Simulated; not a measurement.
Input file:

```
crystal:
  periodic: [false, false, false]
  atoms:
    - symbol: N
      position_ang: [0.028217, -0.464880, -3.805342]
    - symbol: Si
      position_ang: [0.571914, -1.156578, -2.389423]
    - symbol: Si
      position_ang: [0.205452, -0.096569, -0.299193]
    - symbol: H
      position_ang: [-0.474868, 0.421933, -3.852154]
    - symbol: H
      position_ang: [0.161078, -0.881584, -4.728836]
    - symbol: H
      position_ang: [1.261720, -2.438647, -2.661027]
    - symbol: H
      position_ang: [1.571699, 0.125144, 0.234043]
    - symbol: H
      position_ang: [-0.585961, -1.086619, 0.471267]
    - symbol: H
      position_ang: [-0.529181, 1.143833, -0.644536]
basis:
  gaussian:
    orbitals: def2-TZVPD
total_charge: 1
hamiltonian:
  xc: pbe0
output: {forces: true, orbitals: {seedname: orbitals}}
```

Command:

```sh
dft run input.yaml --threads 1 --pin off --max-ram 2610MiB --events-out events.jsonl --progress --plain --runs-dir runs
```

Geometry: B3LYP-D3(BJ)/def2-SVP.

Computed with isolated molecule in a Gaussian basis; Kohn-Sham density functional theory, functional PBE0.

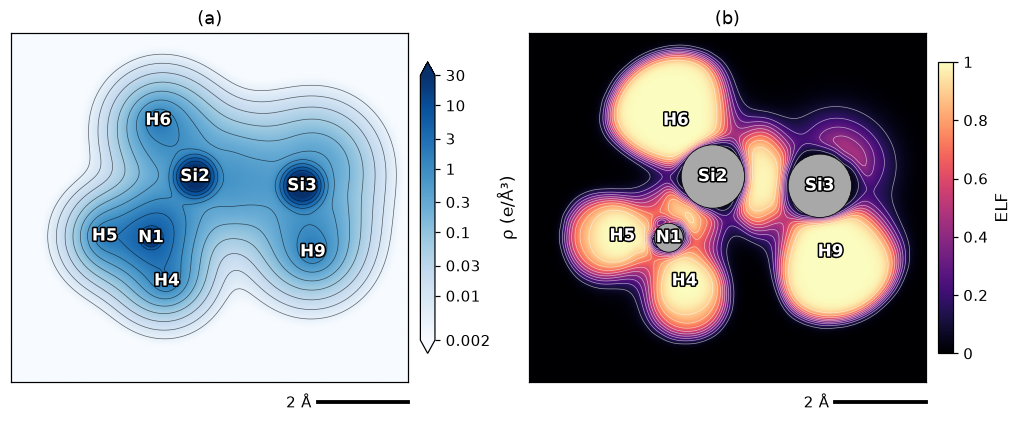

H6NSi2 (SMILES [NH2+]=[SiH][SiH3]) (charge +1). (a) total electron density; (b) ELF on the plane of atoms Si2, N1 and H5. Grey discs cover the atomic cores in the ELF map.

Q: What does the map show?

A:
- The plane passes through N, Si and H nuclei.
- Si–N (1.67 Å): the density is about 1.2 e/Å³ at the midpoint; the ELF peaks at about 0.90 between the atoms; a short, strongly polar bond.
- Si–Si (2.37 Å): ρ is about 0.6 e/Å³ halfway; the ELF peaks at about 1 between the atoms (localised, covalent bonding).
- N–H (1.02 Å): ρ is about 2.9 e/Å³ halfway; the ELF climbs to about 1 towards the hydrogen, as it does in any bond to H (a covalent bond by its length).
- Si–H (1.48 Å): ρ is about 0.87 e/Å³ halfway; the ELF climbs to about 1 towards the hydrogen.

Cost: the run behind this (9 atoms in its input) needed 8.1 s of wall time on one thread of Arm Neoverse V1. The host was shared, and the program was a development build.
